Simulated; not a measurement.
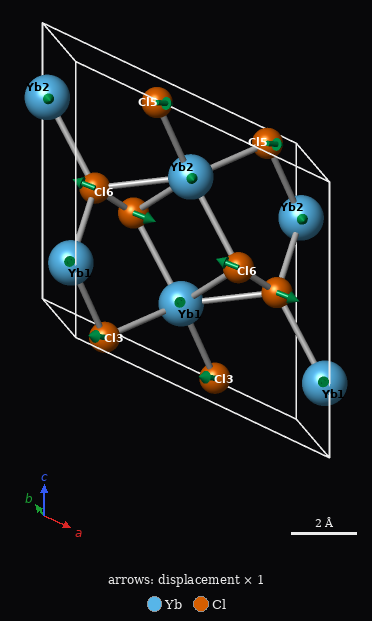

A relaxation of a crystal of YbCl$_{2}$ (a generated structure, set up in C2/c) (coarse preliminary run). The starting structure is drawn; green arrows show the displacements (the part carried along by the change of the cell is left out), at their true length.

The picture is a ball-and-stick view of the conventional cell (2 times the calculation's cell), seen slightly off an axis. Lengths and directions refer to the drawn axes.

These are results of DFT PBE, scalar-relativistic, plane waves, PAW, not measurements. (plane-wave cutoff 420 eV; k-point mesh 4 × 4 × 2; occupations gaussian; smearing width 0.1 eV; no spin polarisation; cell and atoms relaxed; force threshold 0.04 eV/Å; at most 70 steps)

### Atoms of which element are displaced furthest, and by how much?

Chlorine: up to 0.78 Å, against 0.43 Å for ytterbium.

### What happened in the run?

The largest moves relative to the cell, 0.78 Å, are those of Cl atoms. By element the largest moves are Cl 0.78 Å, Yb 0.43 Å. The drawn cell changes as follows: a 9.175 → 14.081 Å (+53.5 %), b 4.673 → 4.113 Å (−12.0 %), c 8.873 → 7.123 Å (−19.7 %), β 118.4° → 117.4°; the volume changes by +9.4 %. Near-neighbour distances that change, for instance: Cl–Yb 3.109 → 5.316 Å, Cl–Cl 2.090 → 3.974 Å, Cl–Yb 3.180 → 2.769 Å. Bonds break, among them: Cl–Cl (2.09 → 3.97 Å), Cl–Yb (3.11 → 5.32 Å). Among the angles between lasting bonds that change: Cl–Yb–Cl 144.1° → 180.0°, Cl–Yb–Cl 121.6° → 95.9°, Yb–Cl–Yb 121.6° → 95.9°. The space group (tolerance 0.01 Å) goes from C2/c (No. 15) to C2/m (No. 12). After 16 accepted moves (19 points after the start) the energy has fallen by 10.237 eV per cell of the calculation. Largest force component: 7.6 eV/Å at the start, 0.0086 eV/Å at the end. Pressure: 8.44 GPa at the start and 0.16 GPa at the end. The line search rejected the trial step at point 10 of the run. At 2 points the geometry stayed and the basis and grid were re-selected for the new cell (energy shift of 0.216 eV per cell of the calculation at most each time). The run took 2.6 min on 1 thread of Arm Neoverse V2 (shared host), peak memory 0.49 GiB.

Limits of the set-up: 4f states are treated without a Hubbard U.
